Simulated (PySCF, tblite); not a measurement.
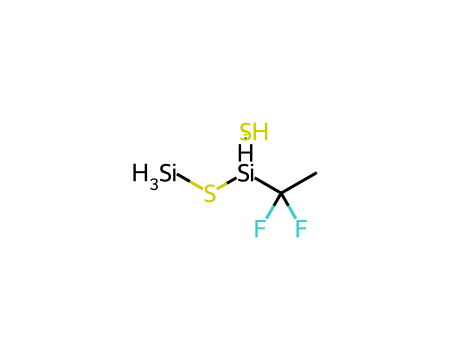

2D structure.

Question: Write the SMILES.

Answer: CC(F)(F)[Si@@H](S)S[SiH3]

Question: Give the formula, hydrogens included.

Answer: C2H8F2S2Si2.

Question: An optimisation with GFN2-xTB gave a structure of which point group?

Answer: C1.

The parts below concern this one geometry. Atoms keep their numbers from picture to picture. The geometry was computed by an optimisation with GFN2-xTB. A GFN2-xTB frequency run at this geometry shows a minimum.

### Geometry

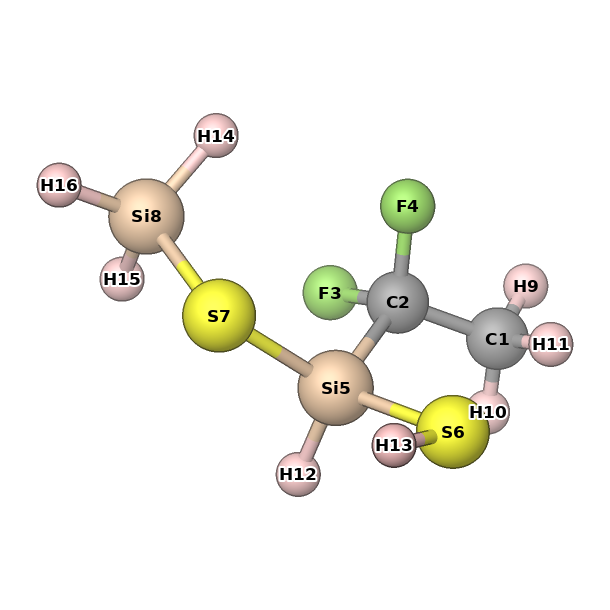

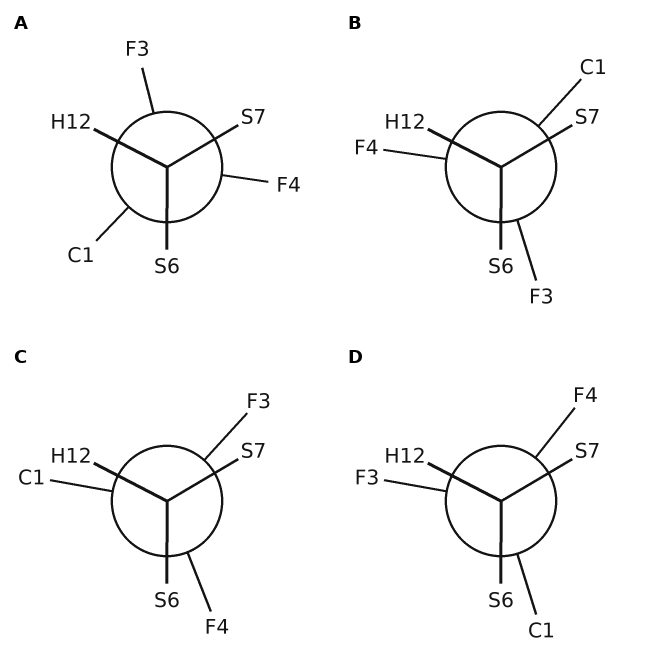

Depth is shown by fading: the farther an atom, the more it takes the colour of the background. Bonds that would overlap in a projection are set slightly apart. A GFN2-xTB frequency run at this geometry shows a minimum.

Question: Which Newman projection shows the view along Si5–C2, with Si5 in front?

Answer: A. The torsion angle S6–Si5–C2–F3 is 166°, antiperiplanar (anti).

### NMR shielding

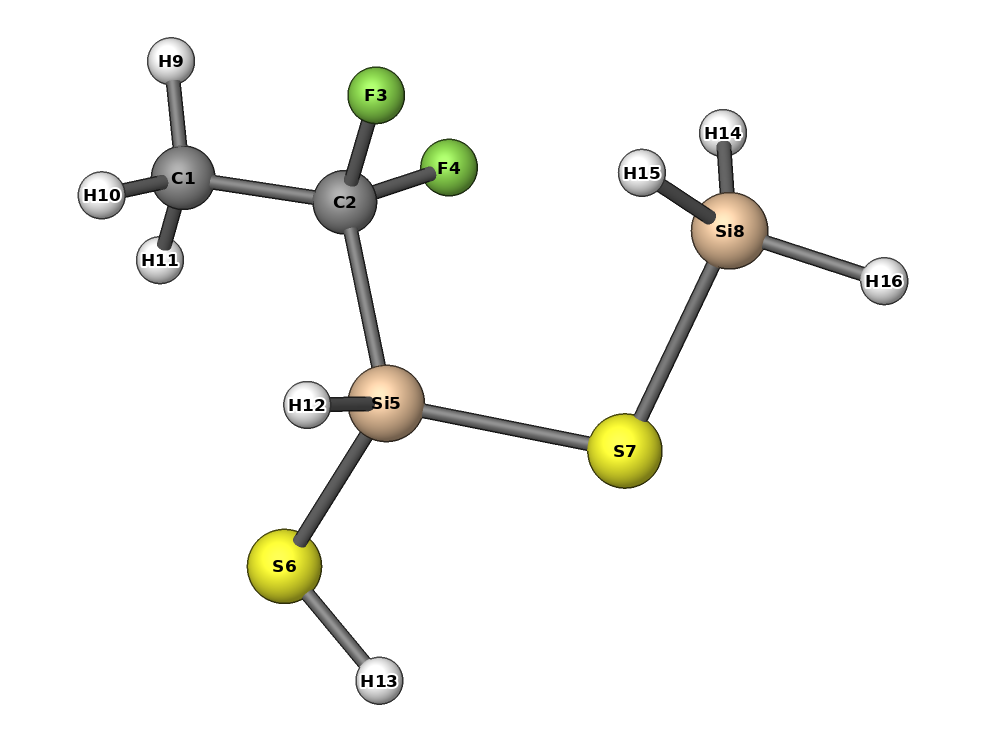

The questions are on isotropic NMR shieldings of the C atoms. A GFN2-xTB frequency run at this geometry shows a minimum. Properties computed with GIAO PBE0/pcSseg-1 NMR shielding, non-relativistic, gas phase (PySCF 2.14.0).

List the isotropic NMR shieldings of the C atoms.

```tsv
atom	σ (ppm)
C1	162.4
C2	54.6
```

### Quadrupole coupling

A GFN2-xTB frequency run at this geometry shows a minimum. Electric field gradients from the ground-state density, PBE0/pcSseg-1 (PySCF 2.14.0), non-relativistic apart from any core potentials.

Give the largest field-gradient component, the quadrupole coupling constant and the asymmetry for 33S at S6 (Q = −67.81 mb), 33S at S7 (Q = −67.81 mb), 2H at H9 (Q = 2.86 mb), 2H at H10 (Q = 2.86 mb), 2H at H11 (Q = 2.86 mb), 2H at H12 (Q = 2.86 mb).

```
atom  V_zz (a.u.)  e²qQ/h (MHz)     η
  S6       −2.151          34.3  0.69
  S7       −1.743          27.8  0.67
  H9        0.310         0.208  0.03
 H10        0.313         0.210  0.04
 H11        0.309         0.208  0.04
 H12        0.164         0.110  0.02
```

### Electronic properties

A GFN2-xTB frequency run at this geometry shows a minimum. Method: PBE0/pcSseg-1, gas phase (PySCF 2.14.0).

Question: What is the HOMO energy (Kohn–Sham orbital)?

Answer: −7.55 eV.

Question: Estimate the LUMO energy (Kohn–Sham orbital).

Answer: −0.50 eV.

Question: Give the dipole moment at this level.

Answer: 1.08 D.

The geometry is semi-empirical. Around Si such bond lengths and angles can be off by a tenth of an ångström or more and by several degrees, and values that hang on the shape move with them.

Wall time with 16 atoms in the input: PBE0/pcSseg-1 NMR shielding in PySCF, 64 s, on one thread of Arm Neoverse N1. Time covers all that its run computed. The hosts were shared with other jobs, which can slow a run.
